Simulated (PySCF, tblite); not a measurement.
# C₂H₅NO: deprotonation, part 3 of 3

tblite 0.8.0 and PySCF 2.14.0. Atoms count from 0. The steps go on from the part before.

## (18) Optimising the geometry with GFN2-xTB

This step treats C₂H₄NO−, `CO[C-]=N`.

The job: settings as JSON, then the geometry in Å.

```
{"job": {"kind": "relax", "xc": "GFN2-xTB", "basis": "xTB"}, "charge": -1, "multiplicity": 1}
C     -0.926100     0.531800    -0.717500
O      0.274200    -0.136900    -0.918000
C      0.948700    -0.526500     0.208000
N      0.498200    -0.282100     1.353500
H     -1.317000     0.767300    -1.705400
H     -1.673800    -0.095800    -0.180400
H     -0.790700     1.466800    -0.143700
H      1.157300    -0.653400     2.077100
```

What it wrote:

```text
step      E/eV     max force
  0    -363.81045    6.471
  1    -364.00935    3.266
  2    -364.13995    1.348
  3    -364.17091    0.866
  4    -364.18037    0.515
  5    -364.19201    0.255
  6    -364.19532    0.199
  7    -364.19929    0.128
  8    -364.20018    0.084
  9    -364.20086    0.086
 10    -364.20155    0.103
 11    -364.20273    0.119
 12    -364.20440    0.186
 13    -364.20631    0.183
 14    -364.20763    0.095
 15    -364.20827    0.062
 16    -364.20858    0.058
 17    -364.20883    0.064
 18    -364.20899    0.037
 19    -364.20905    0.020
 20    -364.20907    0.016
 21    -364.20909    0.015
 22    -364.20910    0.012
 23    -364.20911    0.005
```

Along the way:

| step | energy from step 0 (eV) | largest force (eV/Å) |
| --- | --- | --- |
| 0 | 0.0000 | 6.4712 |
| 1 | -0.1989 | 3.2658 |
| 2 | -0.3295 | 1.3479 |
| 3 | -0.3605 | 0.8662 |
| 4 | -0.3699 | 0.5155 |
| 5 | -0.3816 | 0.2551 |
| 6 | -0.3849 | 0.1987 |
| 7 | -0.3888 | 0.1276 |
| 8 | -0.3897 | 0.0839 |
| 9 | -0.3904 | 0.0865 |
| 10 | -0.3911 | 0.1028 |
| 11 | -0.3923 | 0.1189 |
| 12 | -0.3940 | 0.1857 |
| 13 | -0.3959 | 0.1832 |
| 14 | -0.3972 | 0.0948 |
| 15 | -0.3978 | 0.0617 |
| 16 | -0.3981 | 0.0580 |
| 17 | -0.3984 | 0.0638 |
| 18 | -0.3985 | 0.0369 |
| 19 | -0.3986 | 0.0199 |
| 20 | -0.3986 | 0.0163 |
| 21 | -0.3986 | 0.0154 |
| 22 | -0.3986 | 0.0121 |
| 23 | -0.3987 | 0.0049 |

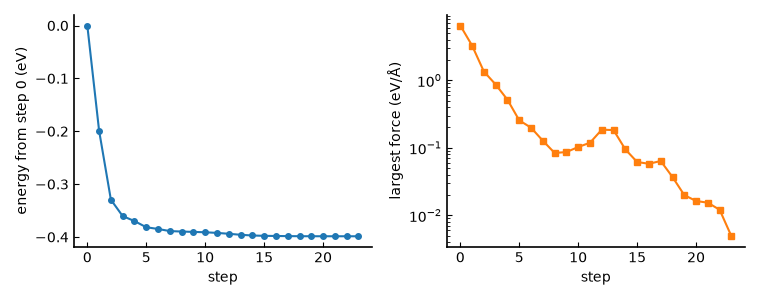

Energy and force, step by step.

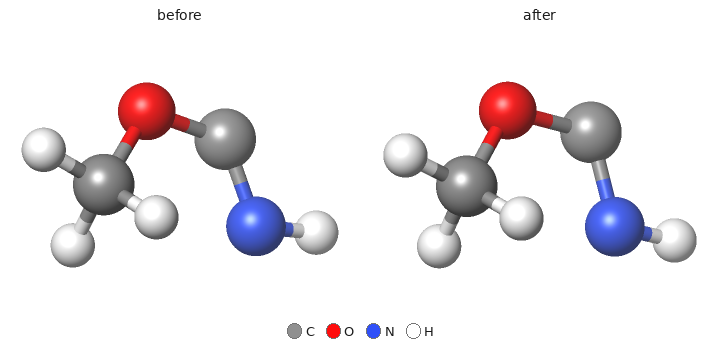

The geometry before (left) and after (right).

Close pairs (by a distance rule), those that changed most:

| bond | before (Å) | after (Å) | change (Å) |
| --- | --- | --- | --- |
| O1–C2 | 1.369 | 1.442 | +0.073 |
| C2–N3 | 1.255 | 1.326 | +0.071 |
| C0–H5 | 1.114 | 1.100 | -0.014 |
| N3–H7 | 1.047 | 1.034 | -0.013 |
| C0–H4 | 1.088 | 1.100 | +0.012 |
| C0–O1 | 1.389 | 1.395 | +0.006 |
| C0–H6 | 1.105 | 1.100 | -0.006 |

The final coordinates are the input of the step that follows.

## (19) Infrared spectrum with GFN2-xTB

The job: settings as JSON, then the geometry in Å.

```
{"job": {"kind": "ir", "xc": "GFN2-xTB", "basis": "xTB"}, "charge": -1, "multiplicity": 1}
C     -0.923432     0.526674    -0.706327
O      0.275676    -0.141222    -0.952758
C      1.063511    -0.588798     0.168903
N      0.462237    -0.261528     1.305010
H     -1.368006     0.798682    -1.675423
H     -1.626808    -0.107171    -0.146600
H     -0.758264     1.436400    -0.111097
H      1.045772    -0.591883     2.091811
```

What it wrote:

```text
mode    cm-1     km/mol
  1      59.9      0.85
  2     279.3      8.64
  3     313.4      6.78
  4     603.3      3.53
  5     723.1    254.27
  6     785.3      6.19
  7     946.0     20.05
  8    1125.9      4.30
  9    1137.0      5.18
 10    1264.7     27.95
 11    1374.5     13.91
 12    1465.9      5.93
 13    1484.6    134.06
 14    1510.8      6.87
 15    2835.6    124.77
 16    2842.9    194.89
 17    2882.4     93.89
 18    3103.0    345.97
ZPE 147.963  H(298)-E 163.486  G(298)-E 76.985 kJ/mol  S 290.12 J/(mol K)
```

Which atoms move in the most intense modes:

| cm⁻¹ | km/mol | atoms |
| --- | --- | --- |
| 723 | 254.3 | C2 54 %, O1 36 % |
| 946 | 20.1 | C0 48 %, O1 37 %, H4 11 % |
| 1265 | 27.9 | H7 73 %, C2 13 %, N3 10 % |
| 1485 | 134.1 | C2 51 %, N3 40 % |
| 2836 | 124.8 | H5 53 %, H6 38 % |
| 2843 | 194.9 | H4 78 %, H6 11 % |
| 2882 | 93.9 | H6 45 %, H5 39 %, H4 15 % |
| 3103 | 346.0 | H7 94 % |

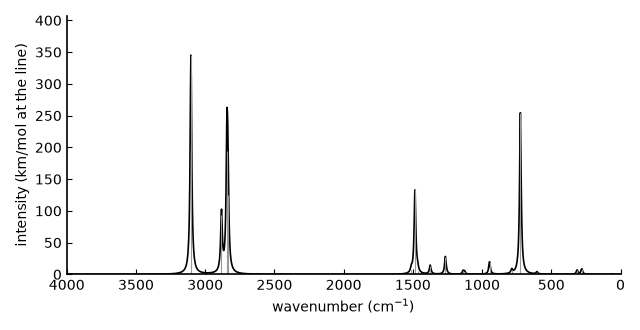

The infrared spectrum from these modes, unscaled. Lines are broadened to a width of 14 cm⁻¹ (Lorentzian).

## (20) Relaxing the molecule at PBE0-D3(BJ)/ma-def2-SVP

This step treats C2H4NO−, `CO[C-]=N`.

The job, as its differences from that of step 19:

```diff
@@ -1,2 +1,2 @@
-{"job": {"kind": "ir", "xc": "GFN2-xTB", "basis": "xTB"}, "charge": -1, "multiplicity": 1}
+{"job": {"xc": "PBE0", "basis": "ma-def2-SVP", "d3": "d3bj", "grid": 1, "kind": "geom"}, "charge": -1, "multiplicity": 1}
 C     -0.923432     0.526674    -0.706327
```

What it wrote:

```text
step   0  E = -208.15626513  max force = 0.023611
step   1  E = -208.15762051  max force = 0.005663
step   2  E = -208.15796553  max force = 0.005943
step   3  E = -208.15837333  max force = 0.002286
step   4  E = -208.15837984  max force = 0.001286
step   5  E = -208.15840431  max force = 0.000353
step   6  E = -208.15840592  max force = 0.000345
optimisation converged
```

It took 30 s on 1 thread of Intel Xeon at 2.50GHz, shared host; peak memory 0.39 GiB.

Step by step:

| step | energy from step 0 (eV) | largest force component (eV/Å) |
| --- | --- | --- |
| 0 | 0.0000 | 1.2141 |
| 1 | -0.0369 | 0.2912 |
| 2 | -0.0463 | 0.3056 |
| 3 | -0.0574 | 0.1176 |
| 4 | -0.0575 | 0.0661 |
| 5 | -0.0582 | 0.0182 |
| 6 | -0.0583 | 0.0177 |

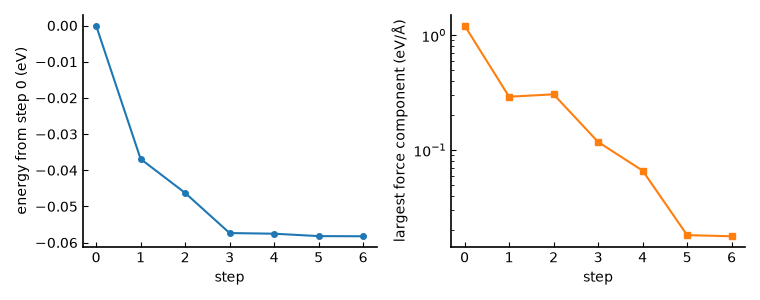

Energy and largest force along the relaxation.

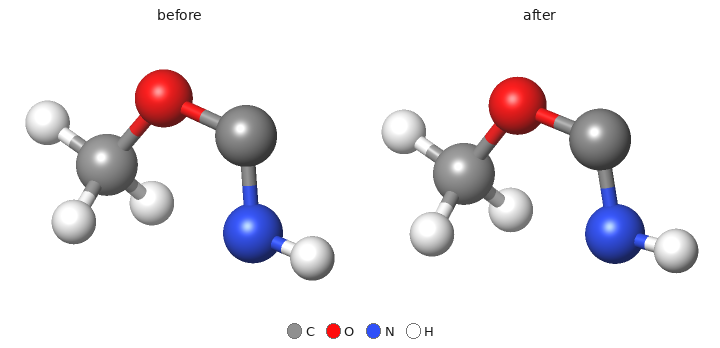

The geometry before (left) and after (right).

Distances of close pairs at the start and the end, largest changes first:

| bond | before (Å) | after (Å) | change (Å) |
| --- | --- | --- | --- |
| O1–C2 | 1.442 | 1.405 | -0.037 |
| C2–N3 | 1.326 | 1.299 | -0.028 |
| N3–H7 | 1.034 | 1.019 | -0.015 |
| C0–O1 | 1.395 | 1.408 | +0.014 |
| C0–H6 | 1.100 | 1.106 | +0.006 |
| C0–H5 | 1.100 | 1.106 | +0.006 |
| C0–H4 | 1.100 | 1.104 | +0.004 |

The next job starts from the end point, and lists it.

| at the end point | value |
| --- | --- |
| point group (found at 0.08 Å tolerance) | Cs |
| rotational constants (GHz, main isotopes) | 20.275, 7.069, 5.419 |

## (21) Harmonic vibrations (C₂H₄NO−, CO[C-]=N, multiplicity 1): PBE0-D3(BJ)/ma-def2-SVP

The job: settings as JSON, then the geometry in Å.

```
{"job": {"xc": "PBE0", "basis": "ma-def2-SVP", "d3": "d3bj", "grid": 2, "kind": "hessian"}, "charge": -1, "multiplicity": 1}
C     -0.945475     0.556584    -0.667266
O      0.286005    -0.067675    -0.944161
C      1.057641    -0.550461     0.125843
N      0.495884    -0.331795     1.276224
H     -1.385648     0.841017    -1.639030
H     -1.637591    -0.112324    -0.123310
H     -0.822654     1.456278    -0.035816
H      1.121550    -0.720842     1.980511
```

What it wrote:

```text
coarse grid: 6800 points
cycle   1  E = -208.0287074889  dE =  3.250e-01  |g| = 6.055e-01  |ddm| = 3.078e+00
cycle   2  E = -207.9025235264  dE =  1.262e-01  |g| = 9.902e-01  |ddm| = 4.270e+00
cycle   3  E = -208.1260736695  dE = -2.236e-01  |g| = 4.665e-02  |ddm| = 2.990e+00
cycle   4  E = -208.1262959715  dE = -2.223e-04  |g| = 3.243e-02  |ddm| = 1.149e-01
cycle   5  E = -208.1264862011  dE = -1.902e-04  |g| = 1.324e-02  |ddm| = 5.855e-02
cycle   6  E = -208.1265194806  dE = -3.328e-05  |g| = 4.316e-03  |ddm| = 2.617e-02
cycle   7  E = -208.1265243291  dE = -4.848e-06  |g| = 6.304e-04  |ddm| = 8.627e-03
final grid: 66104 points
cycle   8  E = -208.1584193560  dE = -6.100e-06  |g| = 1.046e-02  |ddm| = 3.183e-02
cycle   9  E = -208.1583805464  dE =  3.881e-05  |g| = 1.761e-02  |ddm| = 3.250e-02
cycle  10  E = -208.1584407537  dE = -6.021e-05  |g| = 1.822e-03  |ddm| = 1.765e-02
cycle  11  E = -208.1584416218  dE = -8.680e-07  |g| = 2.677e-04  |ddm| = 4.053e-03
cycle  12  E = -208.1584416346  dE = -1.279e-08  |g| = 1.153e-04  |ddm| = 5.934e-04
cycle  13  E = -208.1584416375  dE = -2.964e-09  |g| = 2.750e-05  |ddm| = 1.971e-04
cycle  14  E = -208.1584416377  dE = -1.803e-10  |g| = 6.901e-06  |ddm| = 1.029e-04
cycle  15  E = -208.1584416377  dE = -1.148e-11  |g| = 1.974e-06  |ddm| = 3.627e-05
converged SCF energy = -208.1584416377

mode    cm-1
  1     192.7
  2     309.4
  3     350.2
  4     706.2
  5     847.8
  6     855.6
  7    1013.6
  8    1141.6
  9    1168.8
 10    1223.7
 11    1404.6
 12    1425.0
 13    1469.9
 14    1536.5
 15    2998.4
 16    3072.0
 17    3094.4
 18    3544.6
ZPE 157.637  H(298)-E 172.005  G(298)-E 88.022 kJ/mol  S 281.68 J/(mol K)
```

Wall time 2.1 min (1 thread of Intel Xeon at 2.50GHz, shared host); peak memory 1.3 GiB.

Zero-point energy 157.64 kJ/mol (xTB gave 147.96).

## (22) Single point (C2H4NO−, CO[C-]=N, multiplicity 1): M06-2X/ma-def2-TZVP

Geometry: PBE0-D3(BJ)/ma-def2-SVP.

The job, as its differences from that of step 21:

```diff
@@ -1,2 +1,2 @@
-{"job": {"xc": "PBE0", "basis": "ma-def2-SVP", "d3": "d3bj", "grid": 2, "kind": "hessian"}, "charge": -1, "multiplicity": 1}
+{"job": {"kind": "sp", "xc": "M06-2X", "basis": "ma-def2-TZVP", "grid": 3}, "charge": -1, "multiplicity": 1}
 C     -0.945475     0.556584    -0.667266
```

What it wrote:

```text
coarse grid: 30552 points
cycle   1  E = -208.4467897911  dE =  4.029e-01  |g| = 6.094e-01  |ddm| = 2.145e+00
cycle   2  E = -208.4194884839  dE =  2.730e-02  |g| = 7.815e-01  |ddm| = 2.478e+00
cycle   3  E = -208.5380117063  dE = -1.185e-01  |g| = 4.406e-02  |ddm| = 1.431e+00
cycle   4  E = -208.5383468958  dE = -3.352e-04  |g| = 2.699e-02  |ddm| = 1.672e-01
cycle   5  E = -208.5384855161  dE = -1.386e-04  |g| = 1.159e-02  |ddm| = 3.410e-02
cycle   6  E = -208.5385139999  dE = -2.848e-05  |g| = 3.279e-03  |ddm| = 1.739e-02
cycle   7  E = -208.5385169301  dE = -2.930e-06  |g| = 1.242e-03  |ddm| = 5.882e-03
final grid: 95456 points
cycle   8  E = -208.5390332835  dE = -5.641e-06  |g| = 2.431e-03  |ddm| = 1.391e-02
cycle   9  E = -208.5390321248  dE =  1.159e-06  |g| = 3.477e-03  |ddm| = 4.289e-03
cycle  10  E = -208.5390346553  dE = -2.531e-06  |g| = 2.463e-04  |ddm| = 3.384e-03
cycle  11  E = -208.5390346696  dE = -1.430e-08  |g| = 1.736e-04  |ddm| = 8.108e-04
cycle  12  E = -208.5390346773  dE = -7.724e-09  |g| = 3.079e-05  |ddm| = 3.597e-04
converged SCF energy = -208.5390346773
```

It took 21 s on 1 thread of Intel Xeon at 2.50GHz, shared host; peak memory 0.57 GiB.

## (23) Single point (C2H4NO radical): M06-2X/ma-def2-TZVP

Geometry: PBE0-D3(BJ)/ma-def2-SVP, that of another charge or spin state.

The job, as its differences from that of step 22:

```diff
@@ -1,2 +1,2 @@
-{"job": {"kind": "sp", "xc": "M06-2X", "basis": "ma-def2-TZVP", "grid": 3}, "charge": -1, "multiplicity": 1}
+{"job": {"kind": "sp", "xc": "M06-2X", "basis": "ma-def2-TZVP", "grid": 3}, "charge": 0, "multiplicity": 2}
 C     -0.945475     0.556584    -0.667266
```

What it wrote:

```text
final grid: 95456 points
cycle   1  E = -208.4426932514  dE = -2.593e-02  |g| = 2.592e-01  |ddm| = 6.584e-01
cycle   2  E = -208.4426956542  dE = -2.403e-06  |g| = 2.594e-01  |ddm| = 3.364e-01
cycle   3  E = -208.4736700809  dE = -3.097e-02  |g| = 6.755e-02  |ddm| = 1.895e-01
cycle   4  E = -208.4755790989  dE = -1.909e-03  |g| = 1.256e-02  |ddm| = 4.363e-02
cycle   5  E = -208.4756900055  dE = -1.109e-04  |g| = 7.238e-03  |ddm| = 1.503e-02
cycle   6  E = -208.4757411378  dE = -5.113e-05  |g| = 3.736e-03  |ddm| = 9.147e-03
cycle   7  E = -208.4757763541  dE = -3.522e-05  |g| = 2.309e-03  |ddm| = 9.559e-03
cycle   8  E = -208.4757944629  dE = -1.811e-05  |g| = 1.125e-03  |ddm| = 8.410e-03
cycle   9  E = -208.4757995471  dE = -5.084e-06  |g| = 3.969e-04  |ddm| = 5.430e-03
cycle  10  E = -208.4758001365  dE = -5.894e-07  |g| = 1.456e-04  |ddm| = 1.822e-03
cycle  11  E = -208.4758002118  dE = -7.537e-08  |g| = 5.540e-05  |ddm| = 6.560e-04
cycle  12  E = -208.4758002193  dE = -7.465e-09  |g| = 1.988e-05  |ddm| = 1.453e-04
converged SCF energy = -208.4758002193
```

Run time: 59 s. Hardware: 1 thread of Intel Xeon at 2.50GHz, shared host; peak memory 0.58 GiB.

## (24) Deprotonation: M06-2X/ma-def2-TZVP

This step combines the energies above: geometries from PBE0-D3(BJ)/ma-def2-SVP, zero-point and thermal terms from PBE0-D3(BJ)/ma-def2-SVP.

The job: settings as JSON, then the geometry in Å.

```
{"job": {"kind": "ac", "geom": {"xc": "PBE0", "basis": "ma-def2-SVP", "d3": "d3bj", "grid": 1}, "hess": 1, "level": {"xc": "M06-2X", "basis": "ma-def2-TZVP", "grid": 3}}, "charge": 0, "multiplicity": 1}
C     -0.942299     0.537922    -0.712214
O      0.284895    -0.145593    -0.894992
C      0.931248    -0.518923     0.204789
N      0.500653    -0.296717     1.374054
H     -1.313779     0.771147    -1.716757
H     -1.662827    -0.094117    -0.171666
H     -0.791162     1.460986    -0.132679
H      1.867433    -1.033340    -0.068148
H      1.145843    -0.662376     2.072114
```

Output (the driver's rows laid out field by field):

```text
deprotonation site by site, M06-2X/ma-def2-TZVP // PBE0-D3(BJ)/ma-def2-SVP

row 1
  formula                 C2H4NO
  charge                  -1
  multiplicity            1
  smiles                  COC=[N-]
  kept                    yes
  pieces                  1
  point_group             Cs
  atom                    3
  element                 N
  electronic              1621.8
  enthalpy                1584.93
  free_energy             1550.3
  share_gas               1.0

row 2
  formula                 C2H4NO
  charge                  -1
  multiplicity            1
  smiles                  [CH2-]OC=N
  kept                    yes
  pieces                  1
  point_group             C1
  atom                    0
  element                 C
  electronic              1729.65
  enthalpy                1693.95
  free_energy             1662.44
  vertical_detachment_ev  0.825
  share_gas               2.259e-20

row 3
  formula                 C2H4NO
  charge                  -1
  multiplicity            1
  smiles                  CO[C-]=N
  kept                    yes
  pieces                  1
  point_group             Cs
  atom                    2
  element                 C
  electronic              1657.7
  enthalpy                1624.51
  free_energy             1592.47
  vertical_detachment_ev  1.721
  share_gas               4.094e-08
```

Run time: 15 min. Hardware: 1 thread of Intel Xeon at 2.50GHz, shared host; peak memory 0.58 GiB.

Energy needed to remove a proton (kJ/mol, gas phase, 298 K for the thermal columns):

| site | product | electronic | enthalpy | free energy |
| --- | --- | --- | --- | --- |
| N3 | COC=[N-] | 1621.8 | 1584.9 | 1550.3 |
| C0 | [CH2-]OC=N | 1729.7 | 1694.0 | 1662.4 |
| C2 | CO[C-]=N | 1657.7 | 1624.5 | 1592.5 |

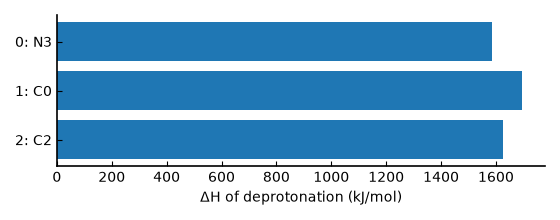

Energy needed to remove a proton, as enthalpies.

## (25) Results

The summary covers parts 1 to 3.

| quantity | value |
| --- | --- |
| strongest single infrared mode (GFN2-xTB) | 1726 cm⁻¹, 367 km/mol |
| zero-point energy (GFN2-xTB) | 44.8 kcal/mol |
| point group | Cs |
| rotational constants (main isotopes) | 19.81, 6.72, 5.18 GHz |
| ΔH of deprotonation, N3 (M06-2X/ma-def2-TZVP) | 1584.9 kJ/mol |
| ΔH of deprotonation, C0 (M06-2X/ma-def2-TZVP) | 1694.0 kJ/mol |
| ΔH of deprotonation, C2 (M06-2X/ma-def2-TZVP) | 1624.5 kJ/mol |

What this shows: All 21 modes are real, so the xTB geometry is a minimum. The strongest single mode, at 1726 cm⁻¹, moves mainly C2 and N3. Unscaled tight-binding wavenumbers are off by several per cent, some by more. Its intensities can rank the bands wrongly. The optimisation took 3 steps and gained 0.022 eV; among the close pairs (by a distance rule), C0–H5 changed most, from 1.091 to 1.100 Å (PBE0/ma-def2-SVP). At M06-2X/ma-def2-TZVP the ΔH of deprotonation runs from 1584.9 kJ/mol (N3) to 1694.0 kJ/mol (C0).
